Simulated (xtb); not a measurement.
## Energy and gradient calculation of WNF$_{5}$ (charge −3)

- system: WNF$_{5}$, charge −3, multiplicity 2
- method: GFN2-xTB (xtb 6.7.1)

A bond length was changed on purpose from its optimised value.

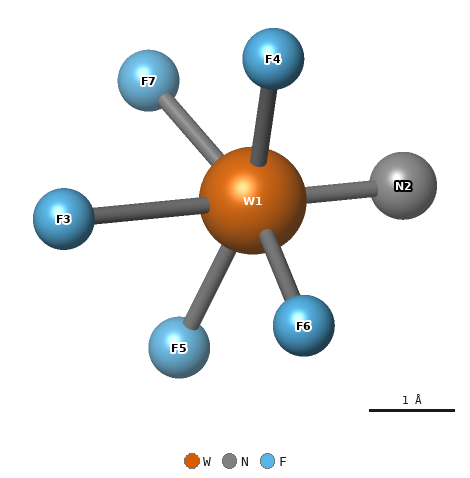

Figure 1. The structure as given in the input (ball-and-stick view, seen at a tilt; atoms are numbered from 1 in the order of the input). Sticks mark near contacts.

Input (input.xyz):
```
7
start
W     -0.00079     0.00003     0.05202
N     -0.01818    -0.01078     2.08802
F      0.02310     0.01202    -2.50587
F      2.26353     0.00813    -0.28492
F     -2.25847    -0.00303    -0.32812
F     -0.00477     2.26128    -0.29582
F      0.00920    -2.25918    -0.31849
```

Launch command:
```bash
xtb input.xyz --gfn 2 -c -3 --uhf 1 --grad --parallel 1 > run.log
```

Output:
```
* xtb version 6.7.1
   ID    Z sym.   atoms
    1   74 W      1
    2    7 N      2
    3    9 F      3-7

           -------------------------------------------------
          |                Calculation Setup                |
           -------------------------------------------------

          program call               : xtb input.xyz --gfn 2 -c -3 --uhf 1 --grad --parallel 1
          coordinate file            : input.xyz
          omp threads                :                     1

molecular fragmentation (1/2 indicates fragments):
1111112
# atoms in fragment 1/2:     6     1
 fragment masses (1/2) :      273.84       19.00
CMA distance (Bohr)    :   4.586
constraining FC (au)   :  0.0500

           -------------------------------------------------
          |                 G F N 2 - x T B                 |
           -------------------------------------------------

      * Hamiltonian:
        H0-scaling (s, p, d)           1.850000    2.230000    2.230000
        zeta-weighting                 0.500000
      * Dispersion:
        s8                             2.700000
        a1                             0.520000
        a2                             5.000000
        s9                             5.000000
      * Repulsion:
        kExp                           1.500000    1.000000
        rExp                           1.000000
      * Coulomb:
        alpha                          2.000000
        third order                    shell-resolved
        anisotropic                    true
        a3                             3.000000
        a5                             4.000000
        cn-shift                       1.200000
        cn-exp                         4.000000
        max-rad                        5.000000

          ...................................................
          :                      SETUP                      :
          :.................................................:
          :  # basis functions                  34          :
          :  # atomic orbitals                  33          :
          :  # shells                           15          :
          :  # electrons                        49          :
          :  max. iterations                   250          :
          :  Hamiltonian                  GFN2-xTB          :
          :  restarted?                      false          :
          :  GBSA solvation                  false          :
          :  PC potential                    false          :
          :  electronic temp.          300.0000000     K    :
          :  accuracy                    1.0000000          :
          :  -> integral cutoff          0.2500000E+02      :
          :  -> integral neglect         0.1000000E-07      :
          :  -> SCF convergence          0.1000000E-05 Eh   :
          :  -> wf. convergence          0.1000000E-03 e    :
          :  Broyden damping             0.4000000          :
          :  net charge                         -3          :
          :  unpaired electrons                  1          :
          ...................................................

 iter      E             dE          RMSdq      gap      omega  full diag
   1    -18.9111601 -0.189112E+02  0.303E+01    0.57       0.0  T
   2    -22.4577044 -0.354654E+01  0.413E+01    2.87       1.0  T
   3    -25.1912923 -0.273359E+01  0.194E+01    0.00       1.0  T
   4    -26.9123375 -0.172105E+01  0.222E+01    0.67       1.0  T
   5    -27.9170008 -0.100466E+01  0.144E+01    0.45       1.0  T
   6    -27.5711427  0.345858E+00  0.173E+01    0.60       1.0  T
   7    -28.2821043 -0.710962E+00  0.127E+01    0.77       1.0  T
   8    -16.7842225  0.114979E+02  0.432E+01    0.03       1.0  T
   9    -18.9455932 -0.216137E+01  0.416E+01    0.17       1.0  T
  10    -16.4841421  0.246145E+01  0.446E+01    0.04       1.0  T
  11    -17.5031028 -0.101896E+01  0.447E+01    0.14       1.0  T
  12    -20.5152593 -0.301216E+01  0.396E+01    0.37       1.0  T
  13    -24.5724851 -0.405723E+01  0.306E+01    1.42       1.0  T
  14    -22.3816520  0.219083E+01  0.372E+01    0.89       1.0  T
  15    -28.7043120 -0.632266E+01  0.116E+01    0.33       1.0  T
  16    -27.5573393  0.114697E+01  0.222E+01    0.67       1.0  T
  17    -27.5043414  0.529979E-01  0.230E+01    0.72       1.0  T
  18    -27.5449712 -0.406298E-01  0.233E+01    0.79       1.0  T
  19    -27.9245271 -0.379556E+00  0.206E+01    0.90       1.0  T
  20    -28.3759421 -0.451415E+00  0.151E+01    0.89       1.0  T
  21    -28.8645692 -0.488627E+00  0.957E+00    0.92       1.0  T
  22    -28.7595077  0.105062E+00  0.111E+01    0.95       1.0  T
  23    -29.4081692 -0.648662E+00  0.999E+00    1.50       1.0  T
  24    -28.2665924  0.114158E+01  0.138E+01    1.61       1.0  T
  25    -29.2484037 -0.981811E+00  0.162E+01    1.21       1.0  T
  26    -29.1235289  0.124875E+00  0.661E+00    0.90       1.0  T
  27    -29.4457748 -0.322246E+00  0.530E+00    1.18       1.0  T
  28    -29.4119975  0.337773E-01  0.440E+00    1.12       1.0  T
  29    -29.4264939 -0.144964E-01  0.339E+00    1.22       1.0  T
  30    -29.4803202 -0.538263E-01  0.504E+00    1.40       1.0  T
  31    -29.4847303 -0.441009E-02  0.379E+00    1.40       1.0  T
  32    -29.4885830 -0.385270E-02  0.307E+00    1.41       1.0  T
  33    -29.4618695  0.267135E-01  0.190E+00    1.38       1.0  T
  34    -29.4963876 -0.345181E-01  0.853E-01    1.45       1.0  T
  35    -29.4779847  0.184029E-01  0.146E+00    1.40       1.0  T
  36    -29.3738721  0.104113E+00  0.630E+00    1.46       1.0  T
  37    -29.4928064 -0.118934E+00  0.198E+00    1.43       1.0  T
  38    -29.4211505  0.716559E-01  0.391E+00    1.49       1.0  T
  39    -29.4885736 -0.674231E-01  0.229E+00    1.42       1.0  T
  40    -29.4917902 -0.321657E-02  0.103E+00    1.47       1.0  T
  41    -29.4907338  0.105644E-02  0.149E+00    1.43       1.0  T
  42    -29.4964424 -0.570868E-02  0.415E-01    1.46       1.0  T
  43    -29.4964876 -0.452051E-04  0.500E-01    1.45       1.0  T
  44    -29.4951788  0.130887E-02  0.706E-01    1.47       1.0  T
  45    -29.4962170 -0.103825E-02  0.465E-01    1.47       1.0  T
  46    -29.4935635  0.265357E-02  0.842E-01    1.47       1.0  T
  47    -29.4954917 -0.192823E-02  0.506E-01    1.47       1.0  T
  48    -29.4964729 -0.981203E-03  0.345E-01    1.47       1.0  T
  49    -29.4970571 -0.584166E-03  0.229E-01    1.46       1.0  T
  50    -29.4972266 -0.169510E-03  0.151E-01    1.46       1.0  T
  51    -29.4972451 -0.185606E-04  0.521E-02    1.46       1.0  T
  52    -29.4972517 -0.656252E-05  0.444E-02    1.46       1.0  T
  53    -29.4972300  0.216741E-04  0.915E-02    1.46       1.0  T
  54    -29.4972448 -0.148248E-04  0.579E-02    1.46       1.0  T
  55    -29.4972481 -0.327694E-05  0.432E-02    1.46       1.0  T
  56    -29.4972560 -0.788160E-05  0.149E-02    1.46       2.5  T
  57    -29.4972570 -0.973184E-06  0.884E-03    1.46       4.3  T
  58    -29.4972576 -0.607985E-06  0.352E-03    1.46      10.7  T
  59    -29.4972576 -0.422616E-08  0.198E-03    1.46      19.1  T
  60    -29.4972576  0.168958E-07  0.307E-03    1.46      12.3  T
  61    -29.4972576 -0.336314E-07  0.632E-04    1.46      59.8  T
  62    -29.4972576  0.105529E-07  0.161E-03    1.46      23.5  T
  63    -29.4972576 -0.785007E-08  0.820E-04    1.46      46.1  T

   *** convergence criteria satisfied after 63 iterations ***

         #    Occupation            Energy/Eh            Energy/eV
      -------------------------------------------------------------
         1        2.0000           -0.3057183              -8.3190
       ...           ...                  ...                  ...
        19        2.0000            0.1185395               3.2256
        20        2.0000            0.1244819               3.3873
        21        2.0000            0.1244849               3.3874
        22        1.9946            0.1935263               5.2661
        23        1.9945            0.1935395               5.2665
        24        1.8432            0.1968852               5.3575
        25        1.1677            0.2000054               5.4424 (HOMO)
        26                          0.2537839               6.9058 (LUMO)
        27                          0.2538004               6.9063
        28                          0.2898362               7.8868
        29                          0.3215490               8.7498
        30                          0.6023502              16.3908
       ...                                ...                  ...
        33                          1.0720189              29.1711
      -------------------------------------------------------------
                  HL-Gap            0.0537785 Eh            1.4634 eV
             Fermi-level            0.2125402 Eh            5.7835 eV

 SCC (total)                   0 d,  0 h,  0 min,  0.028 sec
 SCC setup                      ...        0 min,  0.000 sec (  0.286%)
 Dispersion                     ...        0 min,  0.000 sec (  0.086%)
 classical contributions        ...        0 min,  0.000 sec (  0.045%)
 integral evaluation            ...        0 min,  0.001 sec (  4.275%)
 iterations                     ...        0 min,  0.025 sec ( 87.087%)
 molecular gradient             ...        0 min,  0.002 sec (  7.690%)
 printout                       ...        0 min,  0.000 sec (  0.490%)

         :::::::::::::::::::::::::::::::::::::::::::::::::::::
         ::                     SUMMARY                     ::
         :::::::::::::::::::::::::::::::::::::::::::::::::::::
         :: total energy             -29.493090762204 Eh    ::
         :: gradient norm              0.111484919165 Eh/a0 ::
         :: HOMO-LUMO gap              1.463387231616 eV    ::
         ::.................................................::
         :: SCC energy               -29.497251273561 Eh    ::
         :: -> isotropic ES            1.020937081621 Eh    ::
         :: -> anisotropic ES         -0.016850611308 Eh    ::
         :: -> anisotropic XC          0.000831265345 Eh    ::
         :: -> dispersion             -0.005697332555 Eh    ::
         :: repulsion energy           0.004160511357 Eh    ::
         :: add. restraining           0.000000000000 Eh    ::
         :: total charge              -2.999999999997 e     ::
         :::::::::::::::::::::::::::::::::::::::::::::::::::::

           -------------------------------------------------
          |                Property Printout                |
           -------------------------------------------------

    * Orbital Energies and Occupations

         #    Occupation            Energy/Eh            Energy/eV
      -------------------------------------------------------------
         1        2.0000           -0.3057183              -8.3190
       ...           ...                  ...                  ...
        13        2.0000            0.0510318               1.3886
        14        2.0000            0.0510388               1.3888
        15        2.0000            0.0510932               1.3903
        16        2.0000            0.0525887               1.4310
        17        2.0000            0.0531981               1.4476
        18        2.0000            0.0532121               1.4480
        19        2.0000            0.1185395               3.2256
        20        2.0000            0.1244819               3.3873
        21        2.0000            0.1244849               3.3874
        22        1.9946            0.1935263               5.2661
        23        1.9945            0.1935395               5.2665
        24        1.8432            0.1968852               5.3575
        25        1.1677            0.2000054               5.4424 (HOMO)
        26                          0.2537839               6.9058 (LUMO)
        27                          0.2538004               6.9063
        28                          0.2898362               7.8868
        29                          0.3215490               8.7498
        30                          0.6023502              16.3908
        31                          0.9944677              27.0608
        32                          0.9953193              27.0840
        33                          1.0720189              29.1711
      -------------------------------------------------------------
                  HL-Gap            0.0537785 Eh            1.4634 eV
             Fermi-level            0.2125402 Eh            5.7835 eV

     #   Z          covCN         q      C6AA      α(0)
     1  74 W        3.631     0.736   432.694    45.878
     2   7 N        0.874    -0.769    43.316     9.546
     3   9 F        0.298    -0.752    19.290     5.131
     4   9 F        0.615    -0.554    15.664     4.669
     5   9 F        0.615    -0.554    15.665     4.669
     6   9 F        0.616    -0.553    15.658     4.668
     7   9 F        0.615    -0.554    15.663     4.669

 Mol. C6AA /au·bohr⁶  :       2158.015325
 Mol. C8AA /au·bohr⁸  :     137686.117150
 Mol. α(0) /au        :         79.229875

Wiberg/Mayer (AO) data.
largest (>0.10) Wiberg bond orders for each atom

 ---------------------------------------------------------------------------
     #   Z sym  total        # sym  WBO       # sym  WBO       # sym  WBO
 ---------------------------------------------------------------------------
     1  74 W    5.630 --     2 N    2.674     6 F    0.648     7 F    0.648
                             4 F    0.648     5 F    0.648     3 F    0.364
     2   7 N    2.795 --     1 W    2.674
     3   9 F    0.444 --     1 W    0.364
     4   9 F    0.755 --     1 W    0.648
     5   9 F    0.755 --     1 W    0.648
     6   9 F    0.756 --     1 W    0.648
     7   9 F    0.755 --     1 W    0.648
 ---------------------------------------------------------------------------

Topologies differ in total number of bonds
Writing topology from bond orders to xtbtopo.mol

molecular dipole:
                 x           y           z       tot (Debye)
 q only:       -0.017      -0.008       1.885
   full:       -0.007      -0.001       0.737       1.874
molecular quadrupole (traceless):
                xx          xy          yy          xz          yz          zz
 q only:        4.672       0.017       4.708       0.108       0.067      -9.380
  q+dip:        4.145       0.019       4.182       0.094       0.058      -8.326
   full:        4.429       0.019       4.466       0.101       0.062      -8.895

           -------------------------------------------------
          | TOTAL ENERGY              -29.493090762204 Eh   |
          | GRADIENT NORM               0.111484919165 Eh/α |
          | HOMO-LUMO GAP               1.463387231616 eV   |
           -------------------------------------------------

------------------------------------------------------------------------
------------------------------------------------------------------------
 total:
 *  cpu-time:     0 d,  0 h,  0 min,  0.039 sec
 * ratio c/w:     1.000 speedup
 SCF:
 *  cpu-time:     0 d,  0 h,  0 min,  0.028 sec
 * ratio c/w:     1.000 speedup
```

Standard error:
```
normal termination of xtb
```

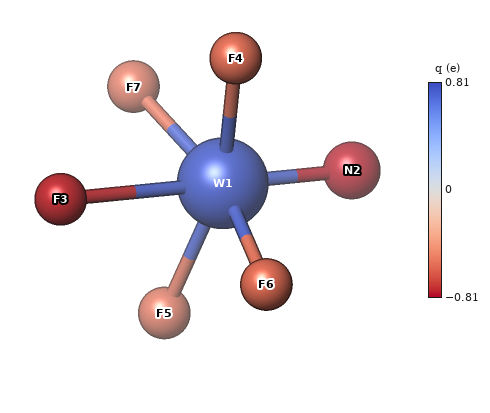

Figure 2. Mulliken charges, as the colour of each atom (ball-and-stick view, seen at a tilt; atoms are numbered from 1 in the order of the input). By element: W +0.74, N −0.77 and F −0.75 to −0.55 e.

Summary:

- outcome: converged
- electrons treated: 49
- total energy: −29.493091 hartree
- dispersion energy: −0.005697 hartree
- basis functions: 34
- largest force: 4.538 eV/Å
- hardware: 1 thread of Intel Xeon @ 2.50GHz (Skylake/Cascade Lake), 192 GiB of memory available, shared host
- peak memory: 0.07 GiB
